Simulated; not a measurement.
## 1T-ZnBr2 3 layers, AA: dipole of the cell against applied field, fitted and tested on a withheld row

System: 1T-ZnBr2 3 layers, AA, 6 Br and 3 Zn in the cell. Cell as run: a = 3.663, b = 3.663, c = 33.019 Å, angles 90.0, 90.0, 120.0°, 9 atoms. From the study “3-layer 1T-ZnBr2 (AA) in a perpendicular field”.

Method: plane-wave DFT, LDA, built-in PAW; response to a field along the normal, atoms held. The program's warnings: xc potential rough in thin density. Semilocal functionals give gaps that are too small, and excitons are not included. The field series itself is without spin-orbit coupling.

Computed values, one withheld:

| applied field (V/Å) | dipole of the cell (e·Å) |
| --- | --- |
| -0.05 | -0.0442 |
| 0 | 0.0000 |
| 0.05 | 0.0442 |
| 0.1 | 0.0884 |
| 0.2 | ? |
| 0.3 | 0.2654 |

**Question.** Choose a law, fit it, and give the withheld dipole of the cell (applied field = 0.2 V/Å).

**Law.** In a weak field the induced dipole is proportional to the field, so the points should lie on a straight line whose intercept is the permanent dipole. In symbols, p = c0 + c1 F, with dipole of the cell in e·Å.

**Fit.** Least squares on 5 rows: the means are 0.08 for F and 0.07076 for the value; the sums about the means are Sxx = 0.073 and Sxy = 0.064576. So c1 = Sxy/Sxx = 0.884603 and c0 = 0.07076 − c1 × 0.08 = -8.2192e-6.

| applied field (V/Å) | computed | fit | computed − fit |
| --- | --- | --- | --- |
| -0.05 | -0.0442 | -0.04424 | 0.00004 |
| 0 | 0.0000 | -0.00001 | 0.00001 |
| 0.05 | 0.0442 | 0.04422 | -0.00002 |
| 0.1 | 0.0884 | 0.08845 | -0.00005 |
| 0.3 | 0.2654 | 0.26537 | 0.00003 |

The slope, 0.885 e Å²/V, is the response of the cell; times 14.40 eV Å it is a polarisability volume α of 12.7 Å³. Over the cell's area of 11.62 Å², 4πα/A = 13.8 Å, which in a slab model is d (1 − 1/ε).

**Prediction.** At applied field = 0.2 V/Å the law predicts 0.17691 e·Å. The computed value is 0.1769 e·Å, within one unit of its last digit of the prediction. The row lies between fitted rows, so this is an interpolation. The miss is of the size of the rounding of the printed values.

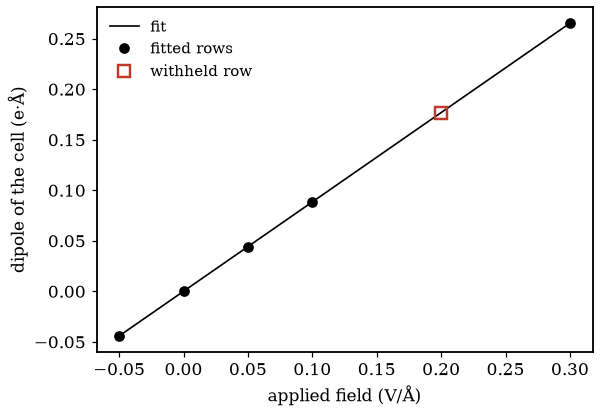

The rows, the fitted law and the withheld row.

Wall times in the study that this comes from, which may hold more runs than are used here (LDA, ZnBr2, 9 atoms, k-mesh 18×18×1, cutoff 420 eV), all on 4 threads of Intel Xeon Platinum 8259CL at 2.50GHz (Skylake/Cascade Lake), shared host:

| run | runs | wall time |
| --- | --- | --- |
| SCF, bands and DOS | 2 | 54 to 57 s each |
| SCF and bands | 4 | 31 to 33 s each |

[Hosts, paths, dates, database ids (printed as entryN), source tags and the programs' standing remarks are cut or masked in the printed files.]

[Maps of the electrostatic potential energy from the program leave out the sawtooth potential of an applied field or a dipole correction, so their vacuum need not be flat; planar profiles and work functions include it.]
